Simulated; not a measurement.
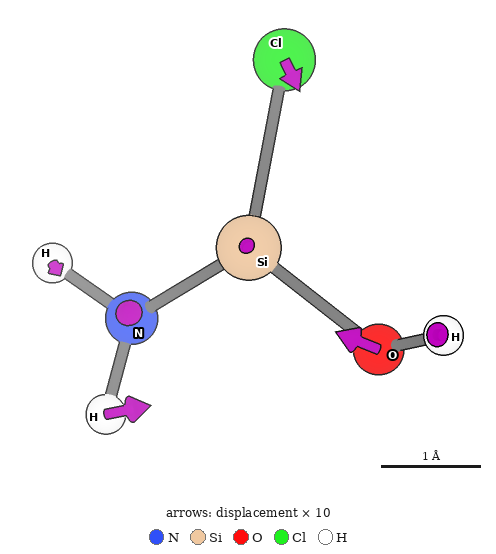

A relaxation of SiNH₃OCl (multiplicity 2). The starting structure is drawn; purple arrows show the displacements, 10 times their true length. The two geometries are superimposed by the best rigid fit.

A ball-and-stick model, seen at a tilt.

The start comes from PBE-D4/def2-SVP.

Theory: UKS PBE0-D4/def2-TZVP. Set-up: force threshold 0.005 eV/Å; at most 150 steps.

> What happened in the run?

The largest move after the best rigid fit is that of an H atom, 0.054 Å. By element the largest moves are H 0.054 Å, O 0.052 Å, N 0.043 Å, Cl 0.037 Å, Si 0.016 Å. Near-neighbour distances that change, for instance: O–Si 1.685 → 1.644 Å, Cl–Si 2.112 → 2.075 Å, N–Si 1.736 → 1.702 Å, H–N 1.024 → 1.007 Å. Bond angles that change, for instance: Si–O–H 112.9° → 116.2°, Si–N–H 118.5° → 120.6°. The energy falls by 6.69 kJ/mol in 8 accepted moves (9 points after the start). The largest force component goes from 0.98 to 0.0031 eV/Å. The line search rejected the trial step at point 3 of the run, counted from 0. The run took of the order of 90 core-seconds on a shared host.
